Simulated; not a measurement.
**AlN: single-point calculation**

The run: single-point calculation of AlN (P4₂/mnm, 8 atoms in the cell). Method and program: DFT, PBE, plane waves, PAW.

The structure was made by a generator, so it may or may not be a known phase.

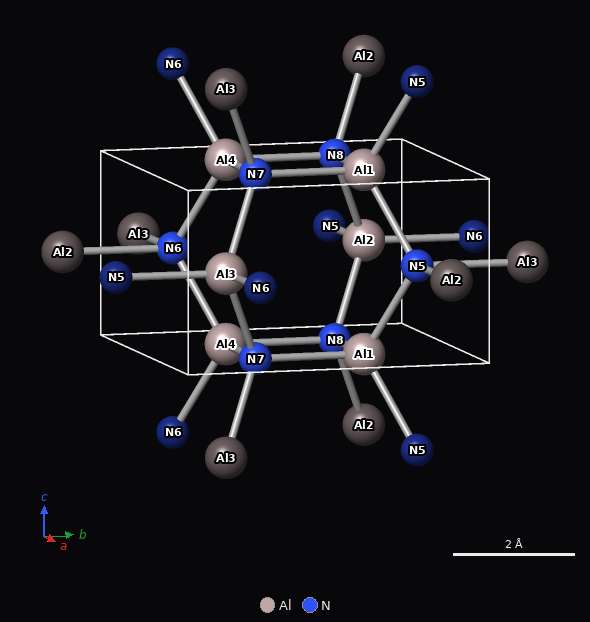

*The input geometry (ball-and-stick view of the cell of the calculation, seen slightly off an axis; neighbours outside the cell are drawn fainter; atoms are numbered from 1 in the order of the input).*

Near neighbours in the crystal (not all of them lie inside the picture): Al has 4 N at 1.84 to 1.89 Å; N has 4 Al at 1.84 to 1.89 Å.

Input file
```yaml
crystal:
  lattice:
    - [5.2001618093, 0.0, 0.0]
    - [0.0, 5.2001618093, 0.0]
    - [0.0, 0.0, 3.0818701559]
  atoms:
    - { symbol: Al, position: [0.6775824667, 0.6775824667, 0.0] }
    - { symbol: Al, position: [0.1775824667, 0.8224175333, 0.5] }
    - { symbol: Al, position: [0.8224175333, 0.1775824667, 0.5] }
    - { symbol: Al, position: [0.3224175333, 0.3224175333, 0.0] }
    - { symbol: "N", position: [0.8141802389, 0.8141802389, 0.5] }
    - { symbol: "N", position: [0.1858197611, 0.1858197611, 0.5] }
    - { symbol: "N", position: [0.6858197611, 0.3141802389, 0.0] }
    - { symbol: "N", position: [0.3141802389, 0.6858197611, 0.0] }
basis:
  ecutwfc: 420
kpoints:
  mp_grid: { grid: [4, 4, 8] }
hamiltonian:
  xc: pbe
scf:
  Occupations: { method: gaussian, width: 0.02 }
  max_iter: 80
output:
  forces: true
  eigenvalues: true
  stress: true
```

Machine: 4 threads of Arm Neoverse V2, 24 GiB of memory available, shared host.

Launch command:
```bash
dft run input.yaml --threads 4 --pin off --max-ram 8192MiB --backend cpu --events-out ev --progress --plain --runs-dir out
```

What the program printed
```
Error: YAML parse error: error: line 22 column 3: unknown field `Occupations`, expected one of max_iter, algorithm, n_extra_bands, self_checks, convergence, lower_state_search, omitted_lower_state_checks, lower_solution_reach, mixing, occupations, eigensolver, initial_density, exx
  --> <input>:22:3
   |
20 |   xc: pbe
21 | scf:
22 |   Occupations: { method: gaussian, width: 0.02 }
   |   ^ unknown field `Occupations`, expected one of max_iter, algorithm, n_extra_bands, self_checks, convergence, lower_state_search, omitted_lower_state_checks, lower_solution_reach, mixing, occupations, eigensolver, initial_density, exx
23 |   max_iter: 80
24 | output:
   |
```

Outcome

- outcome: refused by the program
- space group (tolerance 0.01 Å): P4₂/mnm (136)

The input was spoiled on purpose: a misspelt key (`scf.occupations`). The program refused the input: “YAML parse error: error: line 22 column 3: unknown field `Occupations`, expected one of max_iter, algorithm, n_extra_bands, self_checks, convergence, lower_state_search, omitted_lower_state_checks, lower_solution_reach, mixing, occupations, eigensolver, initial_density, exx --> <input>:22:3 | 20 | xc: pbe 21 | scf: 22 …”

The run behind this (8 atoms in its input) lasted 0.03 s of wall time on 4 threads of Arm Neoverse V2. The machine was shared with other jobs. The program was a development build.
